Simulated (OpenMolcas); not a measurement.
Single-point calculation of BH$_{2}$F (charge +1)

The run: single-point calculation of BH$_{2}$F, charge +1, multiplicity 2. Method and program: CASPT2/STO-3G (OpenMolcas 26.06).

The geometry is that of the parent species in another charge or spin state. The geometry comes from this level: PBE0-D4/def2-TZVP.

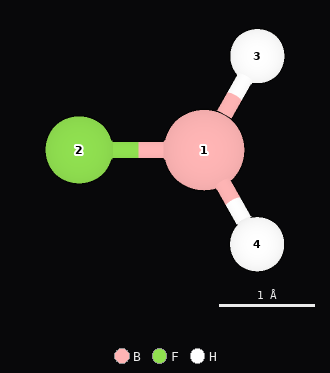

*The structure as given in the input (ball-and-stick view, seen at a tilt; atoms are numbered from 1 in the order of the input).*

Bond lengths as drawn: B–F 1.32 Å and B–H 1.20 Å.

Input
```
&gateway
 baslib=$CurrDir
 coord=input.xyz
 basis=STO-3G
 group=NoSym

&seward

&rasscf
 fileorb=$CurrDir/step2.RasOrb
 spin=2
 nactel=3 0 0
 inactive=6
 ras2=3
 orblisting=Nothing

&caspt2
 imaginary=0.1
 frozen=2
```

File input.xyz
```
4

B     -0.027300    -0.004000    -0.030800
F      1.061200    -0.296700     0.649900
H     -1.012500    -0.649100     0.186200
H      0.034200     0.889600    -0.825600
```

Launch command:
```bash
export MOLCAS_MEM=1860
pymolcas step3.inp > step3.log
```

Log
```
--- Start Module: gateway ---

                                              &GATEWAY

                       available to each process: 1.9 GB of memory, 1 thread

 Basis Set     1 Label: B.STO-3G
 Basis set is read from library:.
 basistype.tbl is not found

 Basis Set     2 Label: F.STO-3G
 Basis set is read from library:.
 basistype.tbl is not found

 Basis Set     3 Label: H.STO-3G
 Basis set is read from library:.
 basistype.tbl is not found

++    Symmetry information:
      ---------------------

                    Character Table for C1

                             E
                    a        1  x, y, xy, Rz, z, xz, Ry, yz, Rx, I
--

++    Basis set information:
      ----------------------

      Basis set label: B.STO-3G.........

      Electronic valence basis set:
      ------------------
      Associated Effective Charge   5.000000 au
      Associated Actual Charge      5.000000 au
      Nuclear Model: Point charge

      Shell  nPrim  nBasis  Cartesian Spherical Contaminant
         s       6       2        X
         p       3       1        X

      Basis set label: F.STO-3G.........

      Electronic valence basis set:
      ------------------
      Associated Effective Charge   9.000000 au
      Associated Actual Charge      9.000000 au
      Nuclear Model: Point charge

      Shell  nPrim  nBasis  Cartesian Spherical Contaminant
         s       6       2        X
         p       3       1        X

      Basis set label: H.STO-3G.........

      Electronic valence basis set:
      ------------------
      Associated Effective Charge   1.000000 au
      Associated Actual Charge      1.000000 au
      Nuclear Model: Point charge

      Shell  nPrim  nBasis  Cartesian Spherical Contaminant
         s       3       1        X
--

++    Molecular structure info:
      -------------------------

                    ************************************************
                    **** Cartesian Coordinates / bohr, angstrom ****
                    ************************************************

     Center  Label                x              y              z                     x              y              z
        1      B1              -0.051590      -0.007559      -0.058204             -0.027300      -0.004000      -0.030800
        2      F2               2.005377      -0.560682       1.228133              1.061200      -0.296700       0.649900
        3      H3              -1.913348      -1.226621       0.351867             -1.012500      -0.649100       0.186200
        4      H4               0.064629       1.681100      -1.560158              0.034200       0.889600      -0.825600

                    ***************************************
                    *    InterNuclear Distances / bohr    *
                    ***************************************

               1 B1            2 F2            3 H3            4 H4
    1 B1       0.000000
    2 F2       2.488317        0.000000
    3 H3       2.262833        4.070347        0.000000
    4 H4       2.262950        4.070216        4.002883        0.000000

                    *******************************************
                    *    InterNuclear Distances / angstrom    *
                    *******************************************

               1 B1            2 F2            3 H3            4 H4
    1 B1       0.000000
    2 F2       1.316760        0.000000
    3 H3       1.197440        2.153935        0.000000
    4 H4       1.197502        2.153866        2.118235        0.000000

                    **************************************
                    *    Valence Bond Angles / degree    *
                    **************************************
                          Atom centers                 Phi
                      2 F2       1 B1       3 H3       117.82
                      2 F2       1 B1       4 H4       117.81
                      3 H3       1 B1       4 H4       124.37
--

            Nuclear Potential Energy             27.17575846 au

--- Stop Module: gateway /rc=_RC_ALL_IS_WELL_ ---

--- Start Module: seward ---

                                              &SEWARD

                       available to each process: 1.9 GB of memory, 1 thread

               SEWARD will generate:
                  Multipole Moment integrals up to order  2
                  Kinetic Energy integrals
                  Nuclear Attraction integrals (point charge)
                  One-Electron Hamiltonian integrals
                  Velocity integrals
                  Orbital angular momentum around (  1.1138  -0.3209   0.6706 )
                  Velocity quadrupole around (  1.1138  -0.3209   0.6706 )
                  Two-Electron Repulsion integrals

                   Integrals are discarded if absolute value <: 1.00E-14
                   Integral cutoff threshold is set to       <: 1.00E-16

            Nuclear Potential Energy             27.17575846 au

      Basis set specifications :
      Symmetry species         a
      Basis functions           12

--- Stop Module: seward /rc=_RC_ALL_IS_WELL_ ---

--- Start Module: rasscf ---

                                              &RASSCF

                       available to each process: 1.9 GB of memory, 1 thread

      Header of the ONEINT file:
      --------------------------

      OrdInt status: non-squared

      Cartesian coordinates in angstrom:
      -----------------------------------------------------
      No.  Label        X            Y            Z
      -----------------------------------------------------
       1   B1        -0.02730000  -0.00400000  -0.03080000
       2   F2         1.06120000  -0.29670000   0.64990000
       3   H3        -1.01250000  -0.64910000   0.18620000
       4   H4         0.03420000   0.88960000  -0.82560000
      -----------------------------------------------------
      Nuclear repulsion energy =   27.17575846

++    Wave function specifications:
      -----------------------------

      Number of closed shell electrons          12
      Number of electrons in active shells       3
      Max number of holes in RAS1 space          0
      Max nr of electrons in RAS3 space          0
      Number of inactive orbitals                6
      Number of active orbitals                  3
      Number of secondary orbitals               3
      Spin quantum number                      0.5
      State symmetry                             1
--

++    Orbital specifications:
      -----------------------

      Symmetry species                           1
                                                 a
      Frozen orbitals                            0
      Inactive orbitals                          6
      Active orbitals                            3
      RAS1 orbitals                              0
      RAS2 orbitals                              3
      RAS3 orbitals                              0
      Secondary orbitals                         3
      Deleted orbitals                           0
      Number of basis functions                 12
--

++    CI expansion specifications:
      ----------------------------

      Number of CSFs                             8
      Number of determinants                     9
      Number of root(s) required                 1
      Root chosen for geometry opt.              1
      CI root used                               1

      highest root included in the CI            1
      max. size of the explicit Hamiltonian      8
--

++    Optimization specifications:
      ----------------------------

      RASSCF algorithm: Conventional
      Maximum number of macro iterations       200
      Maximum number of SX iterations          100
      Threshold for RASSCF energy            1.000E-08
      Threshold for max MO rotation          1.000E-01
      Threshold for max BLB element          1.000E-04
      Level shift parameter                  5.000E-01
      Make Quasi-Newton update
--

      The MO-coefficients are taken from the file:
      step2.RasOrb
      Title: RASSCF average (pseudo-natural) orbitals

      Total molecular charge    1.00

      ************************************************************************************************************************
      *                                            Wave function control section                                             *
      ************************************************************************************************************************

                                         RASSCF iterations: Energy and convergence statistics
                                         ----------------------------------------------------

          iter iter root      energy       change     param      element    value   shift minimum  type update hh:mm:ss
 Nr of preliminary CI iterations:   1
        1   1    3    1  -123.24990588    0.00E+00  -1.05E-05    4  11 1 -5.65E-06   0.28   0.00    SX    NO    0:00:00
        2   1    3    1  -123.24990588   -1.32E-10  -5.54E-06    4   8 1 -3.72E-06   0.28   0.00    SX    NO    0:00:00
        3   1    3    1  -123.24990588   -4.89E-11  -3.80E-06    4   8 1 -2.94E-06   0.28   0.00    SX    NO    0:00:00
        4   1    3    1  -123.24990588   -2.68E-11  -3.08E-06    4   8 1 -2.38E-06   0.28   0.00    SX    NO    0:00:00
      Convergence after  4 iterations
        5   1    3    1  -123.24990588   -1.60E-11  -3.08E-06    4   8 1 -1.92E-06   0.28   0.00    SX    NO    0:00:00

      ************************************************************************************************************************
                                                      Wave function printout:
                       occupation of active orbitals, and spin coupling of open shells (u,d: Spin up or down)
      ************************************************************************************************************************

      Note: transformation to natural orbitals
      has been made, which may change the order of the CSFs.

      printout of CI-coefficients larger than  0.05 for root  1
      energy=    -123.249906
      conf/sym  111     Coeff  Weight
             1  2u0  -0.99416 0.98836
             8  0u2  -0.08239 0.00679

      Natural orbitals and occupation numbers for root  1
      sym 1:   1.980950   0.999683   0.019366

      ************************************************************************************************************************
      *                                                    Final results                                                     *
      ************************************************************************************************************************

++    Final optimization conditions:
      ------------------------------

      Average CI energy                            -123.24990588
      RASSCF energy for state  1                   -123.24990588
      Super-CI energy                                -0.00000000
      RASSCF energy change                           -0.00000000
      Max change in MO coefficients               2.331E-06
      Max non-diagonal density matrix element    -3.082E-06
      Maximum BLB matrix element                 -1.924E-06
      (orbital pair   4,   8 in symmetry   1)
      Norm of electronic gradient            2.331E-06
--

      Final state energy(ies):
      ------------------------

::    RASSCF root number  1 Total energy:   -123.24990588
      Von Neumann Entropy (Root   1) =  0.57853

      Mulliken population analysis for root number:  1
      -----------------------------------------------

++    Molecular charges:
      ------------------

      Mulliken charges per centre
      ---------------------------

                B1      F2      H3      H4
      Total    4.5515  8.7043  0.8666  0.8776

      N-E      0.4485  0.2957  0.1334  0.1224

      Total electronic charge=   15.000000

      Total            charge=    1.000000
--

      Expectation values of various properties for root number:  1
      -----------------------------------------------------------

++    Molecular properties:
      ---------------------

      Charge (e):
                      =    1.0000
      Dipole Moment (debye):
      Origin of the operator (angstrom)=    0.5894   -0.1698    0.3549
                   X= -1.1218E+00               Y=  2.7462E-01               Z= -6.7675E-01           Total=  1.3386E+00
      Center of Charge (angstrom)
                     X=    0.35584359               Y=   -0.11265501               Z=    0.21395783
      Quadrupole Moment (debye*angstrom):
      Origin of the operator (angstrom)=    0.5894   -0.1698    0.3549
                  XX= -7.6530E+00              XY= -5.0646E-02              XZ=  4.3963E-01              YY= -8.3905E+00
                  YZ= -2.9359E-01              ZZ= -8.2547E+00
      In traceless form (debye*angstrom)
                  XX=  6.6958E-01              XY= -7.5968E-02              XZ=  6.5945E-01              YY= -4.3661E-01
                  YZ= -4.4038E-01              ZZ= -2.3298E-01
--

      Mulliken spin population analysis for root number:  1
      ---------------------------------------------------

++    Molecular charges:
      ------------------

      Mulliken spin population per centre
      ---------------------------

                B1      F2      H3      H4
      Total   -0.0191  0.8312  0.0563  0.1315

      Total electronic spin=    1.000000
--

      Average orbitals are written to the RASORB file
      Natural orbitals for root   1 are written to the RASORB.1 file
      Spin density orbitals for root   1 are written to the SPDORB.1 file

--- Stop Module: rasscf /rc=_RC_ALL_IS_WELL_ ---

--- Start Module: caspt2 ---

                                              &CASPT2

                       available to each process: 1.9 GB of memory, 1 thread

 ###############################################################################
 ###    WARNING: User changed nr of frozen orbitals.                         ###
 ###############################################################################

++    Wave function specifications:
      -----------------------------

      Number of closed shell electrons           8
      Number of electrons in active shells       3
      Max number of holes in RAS1 space          0
      Max number of electrons in RAS3 space      0
      Number of inactive orbitals                4
      Number of active orbitals                  3
      Number of secondary orbitals               3
      Spin quantum number                      0.5
      State symmetry                             1
      Number of CSFs                             8
      Number of CASSCF root(s) available         1
      CASPT2 state passed to geometry opt.       1
      A file JOBMIX will be created
      This is a CASSCF or RASSCF reference function
--

++    Orbital specifications:
      -----------------------

      Symmetry species                           1
                                                 a
      Frozen orbitals                            2
      Inactive orbitals                          4
      Active orbitals                            3
      Secondary orbitals                         3
      Deleted orbitals                           0
      Number of basis functions                 12
--

++    CASPT2 specifications:
      ----------------------

      Type of calculation                        SS-CASPT2
      Fock operator                              state-specific
      IPEA shift                                 0.25
      Real shift                                 0.00
      Imaginary shift                            0.10
      The input orbitals will be transformed to quasi-canonical
--

--------------------------------------------------------------------------------
 Estimated memory requirements:
  POLY3 :                   250248
  RHS:                      250803
  SIGMA :                   250864
  PRPCTL:                        0
 Available workspace:    232491018

++ CASPT2 computation for group   1

********************************************************************************
 Multi-State initialization phase begins for group   1
--------------------------------------------------------------------------------
********************************************************************************
 Compute H0 matrices for state    1
--------------------------------------------------------------------------------
--------------------------------------------------------------------------------
 H0 matrices have been computed.

********************************************************************************
  CASPT2 EQUATION SOLUTION
--------------------------------------------------------------------------------

  Total nr of CASPT2 parameters:
   Before reduction:         858
   After  reduction:         660

 Variance of |WF0>:       0.1033586930

 The contributions to the second order correlation energy in atomic units.
-----------------------------------------------------------------------------------------------------------------------------
  IT.      VJTU        VJTI        ATVX        AIVX        VJAI        BVAT        BJAT        BJAI        TOTAL       RNORM
-----------------------------------------------------------------------------------------------------------------------------
   1    -0.000476   -0.000264   -0.000327   -0.011874   -0.006474   -0.001186   -0.002488   -0.021571   -0.044660    0.000899
   2    -0.000475   -0.000266   -0.000328   -0.011902   -0.006487   -0.001189   -0.002490   -0.021592   -0.044728    0.000057
   3    -0.000475   -0.000266   -0.000328   -0.011902   -0.006487   -0.001188   -0.002490   -0.021590   -0.044726    0.000004
-----------------------------------------------------------------------------------------------------------------------------

  FINAL CASPT2 RESULT:

      Reference energy:        -123.2499058804
      E2 (Non-variational):      -0.0447260657
      Shift correction:          -0.0001115083
      E2 (Variational):          -0.0448375740
      Total energy:            -123.2947434544
      Residual norm:              0.0000002706
      Reference weight:           0.97907

      Contributions to the CASPT2 correlation energy
      Active & Virtual Only:         -0.0015163407
      One Inactive Excited:          -0.0148666414
      Two Inactive Excited:          -0.0283430835

++ Denominators, etc.
--------------------------------------------------------------------------------------------------------------
 Report on small energy denominators, large coefficients, and large energy contributions.
CASE  SYMM ACTIVE-MIX  NON-ACTIVE INDICES          DENOMINATOR     RHS VALUE       COEFFICIENT     CONTRIBUTION
VJTU     1  Mu1.0001  In1.006                       0.27418170     -0.00041690      0.00470905     -0.00000196
AIVX     1  Mu1.0003  In1.005 Se1.010               1.32456196     -0.04164682      0.03123219     -0.00130072
AIVX     1  Mu1.0003  In1.004 Se1.011               1.75818022      0.04583007     -0.02597144     -0.00119027
AIVX     1  Mu1.0003  In1.006 Se1.011               1.48360790     -0.04840786      0.03369174     -0.00163094
AIVX     1  Mu1.0002  In1.006 Se1.012               1.46913250     -0.04056101      0.02898937     -0.00117584
VJAIM    1  Mu1.0001  Se1.011 In1.006 In1.004       1.75132804     -0.05228787      0.03082755     -0.00161191
VJAIM    1  Mu1.0001  Se1.010 In1.006 In1.005       1.31770978      0.04007940     -0.03078142     -0.00123370
BJAIP    1  Se1.011 In1.004 Se1.011 In1.004         2.85937668      0.08528616     -0.03003419     -0.00256150
BJAIP    1  Se1.012 In1.006 Se1.012 In1.006         2.57398493      0.13093211     -0.05158791     -0.00675451
BJAIM    1  Se1.010 In1.004 Se1.010 In1.005         2.42575843      0.07196785     -0.02983763     -0.00214735
--

   (Skipping property calculation,
    use PROP keyword to activate)
--

  Total CASPT2 energies:
::    CASPT2 Root  1     Total energy:   -123.29474345

  A NEW JOBIPH FILE NAMED 'JOBMIX' IS PREPARED.
********************************************************************************
--- Stop Module: caspt2 /rc=_RC_ALL_IS_WELL_ ---

.##################.
.# Happy landing! #.
.##################.

    Timing: Wall=1.02 User=0.70 System=0.28
```

Results in brief

| quantity | value |
| --- | --- |
| outcome | converged |
| total energy | −123.294743 hartree |
| CASSCF energy | −123.249906 hartree |
| basis functions | 12 |
| hardware | 1 thread of Intel Xeon (Granite Rapids), 64 GiB of memory available, shared host |
| wall time | 1.2 s |
| peak memory | 0.37 GiB |
